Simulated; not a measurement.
## Run report: SnH5O2F, molecular dynamics (part 1 of 4)

System: SnH5O2F.
Method: RKS PBE0-D4/def2-SVP.

It belongs to a series of runs on one base structure; here: dynamics from the highest image of the converged band.

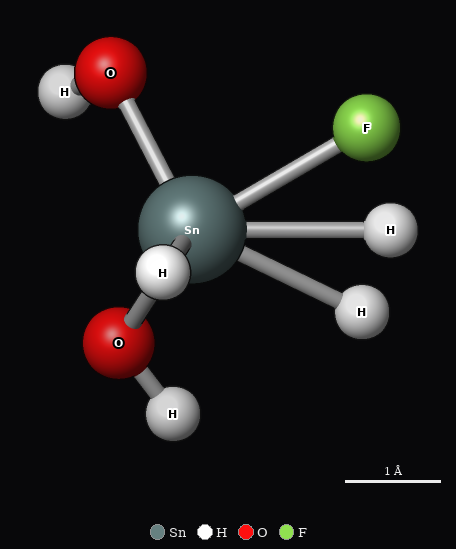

**Figure 1.** The starting structure (ball-and-stick view, seen at a tilt). Sticks mark near contacts.

Input file
```yaml
crystal:
  periodic: [false, false, false]
  atoms:
    - { symbol: Sn, position_ang: [0.179927, 0.229083, -0.121173] }
    - { symbol: H, position_ang: [-0.48671, 0.050108, 1.804658] }
    - { symbol: O, position_ang: [1.959343, -0.011789, -0.911016] }
    - { symbol: H, position_ang: [2.075848, -0.9496, -1.114991] }
    - { symbol: H, position_ang: [-0.817713, 1.402939, -0.832161] }
    - { symbol: O, position_ang: [-0.419906, -1.649108, -0.343361] }
    - { symbol: H, position_ang: [-1.047416, -1.924875, 0.334762] }
    - { symbol: F, position_ang: [1.013371, 1.495265, 1.41875] }
    - { symbol: H, position_ang: [0.172656, 0.780777, 1.897631] }
basis:
  gaussian: { orbitals: def2-SVP }
hamiltonian:
  xc: pbe0
  dispersion: d4
md:
  timestep: 0.5
  n_steps: 200
  ensemble: nve
  temperature: 300.0
  initial_velocities: maxwell_boltzmann
  seed: 8763
```

Hardware: 2 threads of Arm Neoverse V1, 24 GiB of memory available, shared host.

Command:
```bash
dft run input.yaml --threads 2 --pin off --max-ram 3072MiB --backend cpu --events-out ev --progress --plain --runs-dir out
```

Log
```
Engine: dft, aarch64-unknown-linux-gnu
Functional definition: PBE0
  parameter a = 0.25
  parameter kappa = 0.804
  parameter beta = 0.06672455060314922
  exchange = (1 - a)*pbe_x(kappa = kappa, mu = beta*pi^2/3) + a*exact_x
  correlation = pbe_c(beta = beta)
1063 factors; integrals over basis functions are off by at most 3.0e-4 eV
mean field evaluation 1: about -12700.8292 eV, gradient 7.3e1 eV
mean field evaluation 2: about -12671.8138 eV, gradient 1.4e2 eV
mean field evaluation 4: about -12710.2697 eV, gradient 7.9e0 eV
mean field evaluation 8: about -12710.4155 eV, gradient 1.7e-1 eV
mean field -12710.41559341 eV, -467.0991576287 hartree, gradient 3.5e-5 eV, S^2 0.000000; 0 other end points of the search recorded, 0 dependent functions left out
the calculation of the forces begins
reference -12710.41562221 eV, -467.0991586872 hartree; 26, 26 occupied and 67, 67 virtual orbitals, 1063 factors
md step     0: t =     0.00 fs  T =   300.0 K  F+E_penalty+E_count = -12710.54192240 eV  E_kin = 0.271446 eV  conserved = -12710.27047641 eV  (26 SCF iters)
these checks for a lower state are left out or cut short: starts, cluster_reference, orbital_swaps, neighbouring_geometries, increment
1063 factors; integrals over basis functions are off by at most 3.0e-4 eV
mean field evaluation 16: about -12710.3582 eV, gradient 1.3e0 eV
mean field -12710.40793358 eV, -467.0988761352 hartree, gradient 7.3e-6 eV, S^2 0.000000; 0 other end points of the search recorded, 0 dependent functions left out
the calculation of the forces begins
reference -12710.40796241 eV, -467.0988771946 hartree; 26, 26 occupied and 67, 67 virtual orbitals, 1063 factors
md step     1: t =     0.50 fs  T =   291.2 K  F+E_penalty+E_count = -12710.53378291 eV  E_kin = 0.263473 eV  conserved = -12710.27031027 eV  (32 SCF iters)
[... from here on the SCF iterations and repeated set-up lines of each step are left out, up to the last step ...]
md step     2: t =     1.00 fs  T =   268.6 K  F+E_penalty+E_count = -12710.51288496 eV  E_kin = 0.243041 eV  conserved = -12710.26984346 eV  (32 SCF iters)
md step     3: t =     1.50 fs  T =   240.1 K  F+E_penalty+E_count = -12710.48658554 eV  E_kin = 0.217285 eV  conserved = -12710.26930013 eV  (32 SCF iters)
md step     4: t =     2.00 fs  T =   215.0 K  F+E_penalty+E_count = -12710.46343059 eV  E_kin = 0.194508 eV  conserved = -12710.26892295 eV  (32 SCF iters)
md step     5: t =     2.50 fs  T =   199.5 K  F+E_penalty+E_count = -12710.44938670 eV  E_kin = 0.180534 eV  conserved = -12710.26885286 eV  (32 SCF iters)
md step     6: t =     3.00 fs  T =   195.1 K  F+E_penalty+E_count = -12710.44563425 eV  E_kin = 0.176566 eV  conserved = -12710.26906796 eV  (32 SCF iters)
md step     7: t =     3.50 fs  T =   198.3 K  F+E_penalty+E_count = -12710.44885732 eV  E_kin = 0.179433 eV  conserved = -12710.26942417 eV  (32 SCF iters)
md step     8: t =     4.00 fs  T =   203.0 K  F+E_penalty+E_count = -12710.45346096 eV  E_kin = 0.183714 eV  conserved = -12710.26974648 eV  (32 SCF iters)
md step     9: t =     4.50 fs  T =   203.9 K  F+E_penalty+E_count = -12710.45434971 eV  E_kin = 0.184456 eV  conserved = -12710.26989334 eV  (32 SCF iters)
md step    10: t =     5.00 fs  T =   198.3 K  F+E_penalty+E_count = -12710.44921305 eV  E_kin = 0.179427 eV  conserved = -12710.26978582 eV  (32 SCF iters)
md step    11: t =     5.50 fs  T =   188.2 K  F+E_penalty+E_count = -12710.43973601 eV  E_kin = 0.170287 eV  conserved = -12710.26944851 eV  (32 SCF iters)
md step    12: t =     6.00 fs  T =   179.1 K  F+E_penalty+E_count = -12710.43109658 eV  E_kin = 0.162046 eV  conserved = -12710.26905037 eV  (32 SCF iters)
md step    13: t =     6.50 fs  T =   177.3 K  F+E_penalty+E_count = -12710.42927596 eV  E_kin = 0.160421 eV  conserved = -12710.26885476 eV  (32 SCF iters)
md step    14: t =     7.00 fs  T =   185.7 K  F+E_penalty+E_count = -12710.43708790 eV  E_kin = 0.168048 eV  conserved = -12710.26903974 eV  (32 SCF iters)
md step    15: t =     7.50 fs  T =   201.2 K  F+E_penalty+E_count = -12710.45159027 eV  E_kin = 0.182057 eV  conserved = -12710.26953316 eV  (32 SCF iters)
md step    16: t =     8.00 fs  T =   215.7 K  F+E_penalty+E_count = -12710.46521190 eV  E_kin = 0.195163 eV  conserved = -12710.27004846 eV  (28 SCF iters)
md step    17: t =     8.50 fs  T =   220.8 K  F+E_penalty+E_count = -12710.47005609 eV  E_kin = 0.199764 eV  conserved = -12710.27029159 eV  (32 SCF iters)
md step    18: t =     9.00 fs  T =   212.5 K  F+E_penalty+E_count = -12710.46237923 eV  E_kin = 0.192240 eV  conserved = -12710.27013913 eV  (32 SCF iters)
md step    19: t =     9.50 fs  T =   193.2 K  F+E_penalty+E_count = -12710.44452720 eV  E_kin = 0.174845 eV  conserved = -12710.26968241 eV  (31 SCF iters)
md step    20: t =    10.00 fs  T =   170.6 K  F+E_penalty+E_count = -12710.42356294 eV  E_kin = 0.154402 eV  conserved = -12710.26916099 eV  (32 SCF iters)
md step    21: t =    10.50 fs  T =   153.3 K  F+E_penalty+E_count = -12710.40757530 eV  E_kin = 0.138742 eV  conserved = -12710.26883348 eV  (33 SCF iters)
md step    22: t =    11.00 fs  T =   146.8 K  F+E_penalty+E_count = -12710.40168582 eV  E_kin = 0.132847 eV  conserved = -12710.26883853 eV  (33 SCF iters)
md step    23: t =    11.50 fs  T =   151.1 K  F+E_penalty+E_count = -12710.40588376 eV  E_kin = 0.136753 eV  conserved = -12710.26913069 eV  (32 SCF iters)
md step    24: t =    12.00 fs  T =   161.5 K  F+E_penalty+E_count = -12710.41565655 eV  E_kin = 0.146118 eV  conserved = -12710.26953838 eV  (33 SCF iters)
md step    25: t =    12.50 fs  T =   171.0 K  F+E_penalty+E_count = -12710.42460808 eV  E_kin = 0.154734 eV  conserved = -12710.26987442 eV  (32 SCF iters)
md step    26: t =    13.00 fs  T =   174.0 K  F+E_penalty+E_count = -12710.42743020 eV  E_kin = 0.157427 eV  conserved = -12710.27000369 eV  (32 SCF iters)
md step    27: t =    13.50 fs  T =   168.3 K  F+E_penalty+E_count = -12710.42210792 eV  E_kin = 0.152246 eV  conserved = -12710.26986194 eV  (31 SCF iters)
md step    28: t =    14.00 fs  T =   156.3 K  F+E_penalty+E_count = -12710.41093220 eV  E_kin = 0.141452 eV  conserved = -12710.26947985 eV  (32 SCF iters)
md step    29: t =    14.50 fs  T =   144.7 K  F+E_penalty+E_count = -12710.39990467 eV  E_kin = 0.130883 eV  conserved = -12710.26902217 eV  (33 SCF iters)
md step    30: t =    15.00 fs  T =   140.7 K  F+E_penalty+E_count = -12710.39607510 eV  E_kin = 0.127319 eV  conserved = -12710.26875645 eV  (32 SCF iters)
md step    31: t =    15.50 fs  T =   148.7 K  F+E_penalty+E_count = -12710.40345505 eV  E_kin = 0.134565 eV  conserved = -12710.26889055 eV  (32 SCF iters)
md step    32: t =    16.00 fs  T =   166.4 K  F+E_penalty+E_count = -12710.41996245 eV  E_kin = 0.150573 eV  conserved = -12710.26938975 eV  (32 SCF iters)
md step    33: t =    16.50 fs  T =   185.7 K  F+E_penalty+E_count = -12710.43799791 eV  E_kin = 0.168029 eV  conserved = -12710.26996878 eV  (32 SCF iters, 3 dispersion substeps)
md step    34: t =    17.00 fs  T =   197.1 K  F+E_penalty+E_count = -12710.44868610 eV  E_kin = 0.178375 eV  conserved = -12710.27031074 eV  (27 SCF iters, 3 dispersion substeps)
md step    35: t =    17.50 fs  T =   195.2 K  F+E_penalty+E_count = -12710.44690407 eV  E_kin = 0.176652 eV  conserved = -12710.27025168 eV  (31 SCF iters, 3 dispersion substeps)
md step    36: t =    18.00 fs  T =   181.2 K  F+E_penalty+E_count = -12710.43383308 eV  E_kin = 0.163975 eV  conserved = -12710.26985776 eV  (32 SCF iters, 3 dispersion substeps)
md step    37: t =    18.50 fs  T =   161.8 K  F+E_penalty+E_count = -12710.41572332 eV  E_kin = 0.146372 eV  conserved = -12710.26935091 eV  (32 SCF iters, 3 dispersion substeps)
md step    38: t =    19.00 fs  T =   145.2 K  F+E_penalty+E_count = -12710.40038380 eV  E_kin = 0.131409 eV  conserved = -12710.26897451 eV  (32 SCF iters, 3 dispersion substeps)
md step    39: t =    19.50 fs  T =   137.9 K  F+E_penalty+E_count = -12710.39360248 eV  E_kin = 0.124731 eV  conserved = -12710.26887112 eV  (32 SCF iters, 3 dispersion substeps)
md step    40: t =    20.00 fs  T =   141.4 K  F+E_penalty+E_count = -12710.39700962 eV  E_kin = 0.127977 eV  conserved = -12710.26903254 eV  (31 SCF iters, 3 dispersion substeps)
md step    41: t =    20.50 fs  T =   153.4 K  F+E_penalty+E_count = -12710.40811547 eV  E_kin = 0.138768 eV  conserved = -12710.26934757 eV  (32 SCF iters, 3 dispersion substeps)
md step    42: t =    21.00 fs  T =   168.3 K  F+E_penalty+E_count = -12710.42197768 eV  E_kin = 0.152295 eV  conserved = -12710.26968268 eV  (32 SCF iters, 3 dispersion substeps)
md step    43: t =    21.50 fs  T =   180.6 K  F+E_penalty+E_count = -12710.43334181 eV  E_kin = 0.163422 eV  conserved = -12710.26991976 eV  (32 SCF iters, 3 dispersion substeps)
md step    44: t =    22.00 fs  T =   186.4 K  F+E_penalty+E_count = -12710.43859142 eV  E_kin = 0.168631 eV  conserved = -12710.26996037 eV  (32 SCF iters, 3 dispersion substeps)
md step    45: t =    22.50 fs  T =   185.2 K  F+E_penalty+E_count = -12710.43728796 eV  E_kin = 0.167528 eV  conserved = -12710.26975976 eV  (32 SCF iters, 3 dispersion substeps)
md step    46: t =    23.00 fs  T =   180.5 K  F+E_penalty+E_count = -12710.43273089 eV  E_kin = 0.163333 eV  conserved = -12710.26939744 eV  (32 SCF iters, 3 dispersion substeps)
md step    47: t =    23.50 fs  T =   178.5 K  F+E_penalty+E_count = -12710.43058297 eV  E_kin = 0.161491 eV  conserved = -12710.26909238 eV  (32 SCF iters, 3 dispersion substeps)
md step    48: t =    24.00 fs  T =   183.9 K  F+E_penalty+E_count = -12710.43549821 eV  E_kin = 0.166423 eV  conserved = -12710.26907480 eV  (32 SCF iters, 3 dispersion substeps)
md step    49: t =    24.50 fs  T =   197.1 K  F+E_penalty+E_count = -12710.44772244 eV  E_kin = 0.178338 eV  conserved = -12710.26938489 eV  (32 SCF iters, 3 dispersion substeps)
md step    50: t =    25.00 fs  T =   213.0 K  F+E_penalty+E_count = -12710.46253709 eV  E_kin = 0.192724 eV  conserved = -12710.26981284 eV  (32 SCF iters, 3 dispersion substeps)
md step    51: t =    25.50 fs  T =   224.7 K  F+E_penalty+E_count = -12710.47338658 eV  E_kin = 0.203330 eV  conserved = -12710.27005621 eV  (27 SCF iters, 3 dispersion substeps)
md step    52: t =    26.00 fs  T =   228.2 K  F+E_penalty+E_count = -12710.47642916 eV  E_kin = 0.206495 eV  conserved = -12710.26993452 eV  (32 SCF iters, 3 dispersion substeps)
md step    53: t =    26.50 fs  T =   225.3 K  F+E_penalty+E_count = -12710.47333532 eV  E_kin = 0.203847 eV  conserved = -12710.26948787 eV  (32 SCF iters, 3 dispersion substeps)
md step    54: t =    27.00 fs  T =   223.1 K  F+E_penalty+E_count = -12710.47075864 eV  E_kin = 0.201822 eV  conserved = -12710.26893615 eV  (31 SCF iters, 3 dispersion substeps)
md step    55: t =    27.50 fs  T =   230.4 K  F+E_penalty+E_count = -12710.47703035 eV  E_kin = 0.208478 eV  conserved = -12710.26855251 eV  (32 SCF iters, 3 dispersion substeps)
md step    56: t =    28.00 fs  T =   253.7 K  F+E_penalty+E_count = -12710.49804386 eV  E_kin = 0.229525 eV  conserved = -12710.26851874 eV  (32 SCF iters, 3 dispersion substeps)
md step    57: t =    28.50 fs  T =   293.7 K  F+E_penalty+E_count = -12710.53459712 eV  E_kin = 0.265743 eV  conserved = -12710.26885451 eV  (32 SCF iters, 3 dispersion substeps)
md step    58: t =    29.00 fs  T =   345.5 K  F+E_penalty+E_count = -12710.58208521 eV  E_kin = 0.312620 eV  conserved = -12710.26946529 eV  (32 SCF iters, 3 dispersion substeps)
md step    59: t =    29.50 fs  T =   399.4 K  F+E_penalty+E_count = -12710.63156070 eV  E_kin = 0.361368 eV  conserved = -12710.27019251 eV  (32 SCF iters, 3 dispersion substeps)
md step    60: t =    30.00 fs  T =   443.6 K  F+E_penalty+E_count = -12710.67214305 eV  E_kin = 0.401348 eV  conserved = -12710.27079515 eV  (32 SCF iters, 3 dispersion substeps)
md step    61: t =    30.50 fs  T =   469.0 K  F+E_penalty+E_count = -12710.69533342 eV  E_kin = 0.424378 eV  conserved = -12710.27095566 eV  (32 SCF iters, 3 dispersion substeps)
md step    62: t =    31.00 fs  T =   474.9 K  F+E_penalty+E_count = -12710.70007244 eV  E_kin = 0.429677 eV  conserved = -12710.27039589 eV  (32 SCF iters, 3 dispersion substeps)
md step    63: t =    31.50 fs  T =   472.1 K  F+E_penalty+E_count = -12710.69637853 eV  E_kin = 0.427172 eV  conserved = -12710.26920652 eV  (32 SCF iters, 3 dispersion substeps)
md step    64: t =    32.00 fs  T =   480.7 K  F+E_penalty+E_count = -12710.70308376 eV  E_kin = 0.434964 eV  conserved = -12710.26811928 eV  (32 SCF iters, 3 dispersion substeps)
md step    65: t =    32.50 fs  T =   517.8 K  F+E_penalty+E_count = -12710.73660437 eV  E_kin = 0.468538 eV  conserved = -12710.26806672 eV  (32 SCF iters, 3 dispersion substeps)
md step    66: t =    33.00 fs  T =   584.0 K  F+E_penalty+E_count = -12710.79759839 eV  E_kin = 0.528403 eV  conserved = -12710.26919506 eV  (32 SCF iters, 3 dispersion substeps)
md step    67: t =    33.50 fs  T =   661.3 K  F+E_penalty+E_count = -12710.86905003 eV  E_kin = 0.598395 eV  conserved = -12710.27065495 eV  (32 SCF iters, 3 dispersion substeps)
md step    68: t =    34.00 fs  T =   726.2 K  F+E_penalty+E_count = -12710.92856655 eV  E_kin = 0.657081 eV  conserved = -12710.27148592 eV  (29 SCF iters, 3 dispersion substeps)
md step    69: t =    34.50 fs  T =   764.2 K  F+E_penalty+E_count = -12710.96280929 eV  E_kin = 0.691457 eV  conserved = -12710.27135231 eV  (32 SCF iters, 3 dispersion substeps)
md step    70: t =    35.00 fs  T =   776.6 K  F+E_penalty+E_count = -12710.97322210 eV  E_kin = 0.702711 eV  conserved = -12710.27051073 eV  (32 SCF iters, 3 dispersion substeps)
md step    71: t =    35.50 fs  T =   777.0 K  F+E_penalty+E_count = -12710.97248905 eV  E_kin = 0.703025 eV  conserved = -12710.26946417 eV  (32 SCF iters, 3 dispersion substeps)
md step    72: t =    36.00 fs  T =   782.3 K  F+E_penalty+E_count = -12710.97648054 eV  E_kin = 0.707820 eV  conserved = -12710.26866102 eV  (32 SCF iters, 3 dispersion substeps)
md step    73: t =    36.50 fs  T =   805.5 K  F+E_penalty+E_count = -12710.99720044 eV  E_kin = 0.728834 eV  conserved = -12710.26836613 eV  (32 SCF iters, 3 dispersion substeps)
md step    74: t =    37.00 fs  T =   851.5 K  F+E_penalty+E_count = -12711.03907983 eV  E_kin = 0.770420 eV  conserved = -12710.26865961 eV  (32 SCF iters, 3 dispersion substeps)
md step    75: t =    37.50 fs  T =   915.6 K  F+E_penalty+E_count = -12711.09790413 eV  E_kin = 0.828432 eV  conserved = -12710.26947259 eV  (31 SCF iters, 3 dispersion substeps)
md step    76: t =    38.00 fs  T =   984.7 K  F+E_penalty+E_count = -12711.16155926 eV  E_kin = 0.890937 eV  conserved = -12710.27062266 eV  (31 SCF iters, 3 dispersion substeps)
md step    77: t =    38.50 fs  T =  1039.9 K  F+E_penalty+E_count = -12711.21263043 eV  E_kin = 0.940934 eV  conserved = -12710.27169663 eV  (31 SCF iters, 3 dispersion substeps)
md step    78: t =    39.00 fs  T =  1064.8 K  F+E_penalty+E_count = -12711.23547057 eV  E_kin = 0.963439 eV  conserved = -12710.27203178 eV  (31 SCF iters, 3 dispersion substeps)
md step    79: t =    39.50 fs  T =  1056.2 K  F+E_penalty+E_count = -12711.22677300 eV  E_kin = 0.955714 eV  conserved = -12710.27105855 eV  (31 SCF iters, 3 dispersion substeps)
md step    80: t =    40.00 fs  T =  1032.3 K  F+E_penalty+E_count = -12711.20317391 eV  E_kin = 0.934058 eV  conserved = -12710.26911609 eV  (32 SCF iters, 3 dispersion substeps)
md step    81: t =    40.50 fs  T =  1024.3 K  F+E_penalty+E_count = -12711.19463243 eV  E_kin = 0.926837 eV  conserved = -12710.26779510 eV  (32 SCF iters, 3 dispersion substeps)
md step    82: t =    41.00 fs  T =  1052.7 K  F+E_penalty+E_count = -12711.22085987 eV  E_kin = 0.952463 eV  conserved = -12710.26839711 eV  (32 SCF iters, 3 dispersion substeps)
md step    83: t =    41.50 fs  T =  1108.2 K  F+E_penalty+E_count = -12711.27298945 eV  E_kin = 1.002733 eV  conserved = -12710.27025646 eV  (32 SCF iters, 3 dispersion substeps)
md step    84: t =    42.00 fs  T =  1161.6 K  F+E_penalty+E_count = -12711.32276866 eV  E_kin = 1.051037 eV  conserved = -12710.27173190 eV  (32 SCF iters, 3 dispersion substeps)
md step    85: t =    42.50 fs  T =  1187.5 K  F+E_penalty+E_count = -12711.34646554 eV  E_kin = 1.074457 eV  conserved = -12710.27200833 eV  (31 SCF iters, 3 dispersion substeps)
md step    86: t =    43.00 fs  T =  1179.2 K  F+E_penalty+E_count = -12711.33827860 eV  E_kin = 1.066995 eV  conserved = -12710.27128400 eV  (31 SCF iters, 3 dispersion substeps)
md step    87: t =    43.50 fs  T =  1147.5 K  F+E_penalty+E_count = -12711.30845290 eV  E_kin = 1.038322 eV  conserved = -12710.27013108 eV  (27 SCF iters, 3 dispersion substeps)
md step    88: t =    44.00 fs  T =  1111.0 K  F+E_penalty+E_count = -12711.27436436 eV  E_kin = 1.005291 eV  conserved = -12710.26907372 eV  (32 SCF iters, 3 dispersion substeps)
md step    89: t =    44.50 fs  T =  1086.9 K  F+E_penalty+E_count = -12711.25193413 eV  E_kin = 0.983466 eV  conserved = -12710.26846853 eV  (32 SCF iters, 3 dispersion substeps)
md step    90: t =    45.00 fs  T =  1085.1 K  F+E_penalty+E_count = -12711.25036259 eV  E_kin = 0.981818 eV  conserved = -12710.26854437 eV  (32 SCF iters, 3 dispersion substeps)
md step    91: t =    45.50 fs  T =  1104.6 K  F+E_penalty+E_count = -12711.26880579 eV  E_kin = 0.999447 eV  conserved = -12710.26935926 eV  (32 SCF iters, 3 dispersion substeps)
md step    92: t =    46.00 fs  T =  1132.1 K  F+E_penalty+E_count = -12711.29504668 eV  E_kin = 1.024380 eV  conserved = -12710.27066662 eV  (31 SCF iters, 3 dispersion substeps)
md step    93: t =    46.50 fs  T =  1146.6 K  F+E_penalty+E_count = -12711.30927895 eV  E_kin = 1.037452 eV  conserved = -12710.27182719 eV  (32 SCF iters, 3 dispersion substeps)
md step    94: t =    47.00 fs  T =  1130.3 K  F+E_penalty+E_count = -12711.29467575 eV  E_kin = 1.022680 eV  conserved = -12710.27199613 eV  (32 SCF iters, 3 dispersion substeps)
md step    95: t =    47.50 fs  T =  1082.6 K  F+E_penalty+E_count = -12711.25030045 eV  E_kin = 0.979560 eV  conserved = -12710.27074049 eV  (31 SCF iters, 3 dispersion substeps)
md step    96: t =    48.00 fs  T =  1025.0 K  F+E_penalty+E_count = -12711.19635678 eV  E_kin = 0.927463 eV  conserved = -12710.26889401 eV  (32 SCF iters, 3 dispersion substeps)
md step    97: t =    48.50 fs  T =   986.6 K  F+E_penalty+E_count = -12711.16081039 eV  E_kin = 0.892651 eV  conserved = -12710.26815989 eV  (31 SCF iters, 3 dispersion substeps)
md step    98: t =    49.00 fs  T =   979.1 K  F+E_penalty+E_count = -12711.15493905 eV  E_kin = 0.885880 eV  conserved = -12710.26905933 eV  (31 SCF iters, 3 dispersion substeps)
md step    99: t =    49.50 fs  T =   989.5 K  F+E_penalty+E_count = -12711.16570803 eV  E_kin = 0.895302 eV  conserved = -12710.27040641 eV  (31 SCF iters, 3 dispersion substeps)
md step   100: t =    50.00 fs  T =   995.8 K  F+E_penalty+E_count = -12711.17211451 eV  E_kin = 0.901013 eV  conserved = -12710.27110183 eV  (32 SCF iters, 3 dispersion substeps)
md step   101: t =    50.50 fs  T =   984.7 K  F+E_penalty+E_count = -12711.16197995 eV  E_kin = 0.890957 eV  conserved = -12710.27102289 eV  (33 SCF iters, 3 dispersion substeps)
md step   102: t =    51.00 fs  T =   955.8 K  F+E_penalty+E_count = -12711.13528358 eV  E_kin = 0.864801 eV  conserved = -12710.27048258 eV  (32 SCF iters, 3 dispersion substeps)
```
